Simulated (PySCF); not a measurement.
# C2H5BGe (SMILES [BH2][GeH2][C]#C): levels of theory compared

Aim: a comparison of 3 runs (PBE0/ccECP-cc-pVDZ, PBE0/ccECP-aug-cc-pVDZ, PBE0/ccECP-cc-pVTZ) of C2H5BGe. The job is set up through a Python script.

The results are computed with PySCF 2.14.0.

## Step 1: Starting point

C2H5BGe: 9 atoms, total charge 0, spin state singlet. As SMILES, `[BH2][GeH2][C]#C`. Geometry: a GFN2-xTB relaxation, a rough one for these elements and not checked as a minimum.

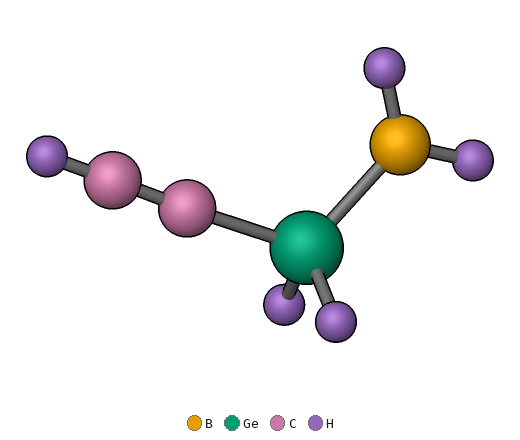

Viewed from a chosen angle; boron amber, germanium teal, carbon pink, hydrogen purple.

## Step 2: A single-point energy at PBE0/ccECP-cc-pVDZ (core potential) (run 1)

calc.py

```python
# [BH2][GeH2][C]#C
from pyscf import gto, dft

system = gto.M(
    atom='''
B   -0.659150   1.210160  -1.341020
Ge   0.305290  -0.395660  -0.637370
C    0.265520  -0.592500   1.255290
C    0.212910  -0.678130   2.454260
H   -0.786830   1.363440  -2.490230
H   -1.098040   2.020340  -0.626380
H   -0.183070  -1.726170  -1.146790
H    1.773720  -0.438560  -0.970960
H    0.169650  -0.762940   3.503200
''',
    ecp={'B': 'ccecp', 'Ge': 'ccecp', 'C': 'ccecp', 'H': 'ccecp'},
    basis='ccecp-cc-pvdz',
    verbose=3,
    max_memory=1860,
)

ks = dft.RKS(system, xc='pbe0')
ks.grids.level = 4
ks.conv_tol = 1e-10
ks.kernel()
if not ks.converged:
    ks = ks.newton().run(ks.mo_coeff, ks.mo_occ)

e_tot = ks.e_tot
print('Final energy', e_tot)
```

Run with:

```console
$ OMP_NUM_THREADS=1 python calc.py
```

Log:

```text
converged SCF energy = -20.8338584858364
Final energy -20.833858485836423
```

It took 24 s on 1 thread of Intel Xeon Platinum 8259CL at 2.50GHz (Skylake/Cascade Lake), shared host; peak memory 0.37 GiB.

## Step 3: A single-point energy at PBE0/ccECP-aug-cc-pVDZ (core potential) (run 2)

mol.xyz

```xyz
9
C2H5BGe
B     -0.659150     1.210160    -1.341020
Ge     0.305290    -0.395660    -0.637370
C      0.265520    -0.592500     1.255290
C      0.212910    -0.678130     2.454260
H     -0.786830     1.363440    -2.490230
H     -1.098040     2.020340    -0.626380
H     -0.183070    -1.726170    -1.146790
H      1.773720    -0.438560    -0.970960
H      0.169650    -0.762940     3.503200
```

input.py

```python
from pyscf import gto, dft

mol = gto.Mole()
mol.atom = 'mol.xyz'
mol.verbose = 4
mol.basis = 'ccecp-aug-cc-pvdz'
mol.ecp = {'B': 'ccecp', 'Ge': 'ccecp', 'C': 'ccecp', 'H': 'ccecp'}
mol.spin = 0
mol.charge = 0
mol.max_memory = 1860
mol.build()

myscf = dft.RKS(mol)
myscf.xc = 'pbe0'
myscf.conv_tol = 1e-10
myscf.grids.level = 4
myscf.kernel()
if not myscf.converged:
    myscf = myscf.newton().run(myscf.mo_coeff, myscf.mo_occ)

energy = myscf.e_tot
print('E = %.10f Eh' % energy)
```

Run with:

```console
$ OMP_NUM_THREADS=1 python input.py
```

Log:

```text
PySCF version 2.14.0

[... 76 lines left out ...]
converged SCF energy = -20.8522038199815
E = -20.8522038200 Eh
```

Run time: 42 s. Hardware: 1 thread of Intel Xeon Platinum 8259CL at 2.50GHz (Skylake/Cascade Lake), shared host; peak memory 0.78 GiB.

## Step 4: The energy at PBE0/ccECP-cc-pVTZ (core potential) (run 3)

run.py

```python
# [BH2][GeH2][C]#C
from pyscf import gto, dft

molecule = gto.M(
    atom='''
B     -1.245613     2.286871    -2.534161
Ge     0.576914    -0.747689    -1.204455
C      0.501760    -1.119663     2.372154
C      0.402342    -1.281480     4.637879
H     -1.486893     2.576528    -4.705853
H     -2.074995     3.817889    -1.183687
H     -0.345952    -3.261989    -2.167119
H      3.351845    -0.828758    -1.834848
H      0.320592    -1.441748     6.620089
''',
    basis='ccecp-cc-pvtz',
    verbose=3,
    charge=0,
    unit='bohr',
    ecp='ccecp',
    max_memory=1860,
)

mf = dft.RKS(molecule, xc='pbe0')
mf.grids.level = 4
mf.conv_tol = 1e-10
mf.kernel()
if not mf.converged:
    mf = mf.newton().run(mf.mo_coeff, mf.mo_occ)

e_tot = mf.e_tot
print('E(%s) = %.9f' % ('PBE0', e_tot))
```

Run with:

```console
$ OMP_NUM_THREADS=1 python run.py
```

Log:

```text
converged SCF energy = -20.8667582436648
E(PBE0) = -20.866758244
```

Run time: 60 s. Hardware: 1 thread of Intel Xeon Platinum 8259CL at 2.50GHz (Skylake/Cascade Lake), shared host; peak memory 1.7 GiB.

## Step 5: All runs side by side

| run | level | energy (Eh) | dipole moment (D) | HOMO energy (eV) | LUMO energy (eV) | wall time |
| --- | --- | --- | --- | --- | --- | --- |
| 1 | PBE0/ccECP-cc-pVDZ (core potential) | -20.833858 | 1.10 | -7.73 | -2.59 | 24 s |
| 2 | PBE0/ccECP-aug-cc-pVDZ (core potential) | -20.852204 | 0.97 | -7.85 | -2.64 | 42 s |
| 3 | PBE0/ccECP-cc-pVTZ (core potential) | -20.866758 | 0.95 | -7.85 | -2.65 | 60 s |

## Step 6: Results

| quantity | value |
| --- | --- |
| run 3: total energy | -20.86676 Eh |
| run 3: dipole moment | 0.95 D |
| run 3: HOMO energy | -7.85 eV |
| run 3: LUMO energy | -2.65 eV |
| run 3: HOMO–LUMO gap | 5.20 eV |

What this shows: The dipole moment (its size) runs from 0.95 D (PBE0/ccECP-cc-pVTZ) to 1.10 D (PBE0/ccECP-cc-pVDZ). The HOMO–LUMO gap runs from 5.15 eV (PBE0/ccECP-cc-pVDZ) to 5.21 eV (PBE0/ccECP-aug-cc-pVDZ). All runs together took 2.1 min, the longest 60 s.
